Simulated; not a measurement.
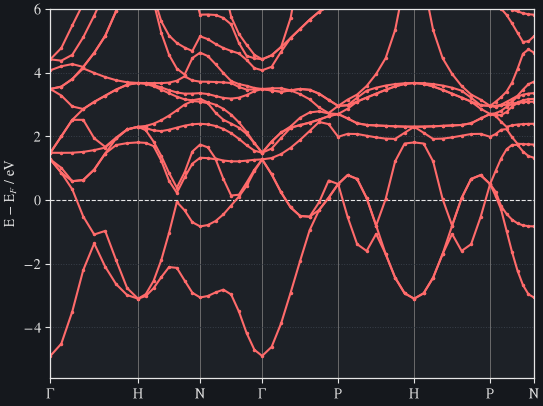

Band structure. Energies are counted from the Fermi level. The path runs straight from each named point to the next.

Which Bravais lattice do the labels of the path belong to?

Answer. A body-centred cubic lattice: the path Γ–H–N–Γ–P–H–P–N runs through the special points of its Brillouin zone.

System: Th, space group Im-3m, 1 atom in the cell.

```yaml
crystal:
  lattice:
    - [-2.01861, 2.01861, 2.01861]
    - [2.01861, -2.01861, 2.01861]
    - [2.01861, 2.01861, -2.01861]
  atoms:
    - { symbol: Th, position: [0.00000, 0.00000, 0.00000] }
```

DFT, r2SCAN, all-electron PAW with datasets made for the crystal, scalar-relativistic, no spin polarisation, 13×13×13 k mesh, 320 eV cutoff, Fermi-Dirac smearing of 0.05 eV.

Does this material conduct, going by its bands?

Answer. A metal: 3 bands cross the Fermi level along this path.

Spin-orbit coupling is left out, which matters for Th.

Cost: the run behind this took 42 s on one thread (processor not recorded). The program was a development build.
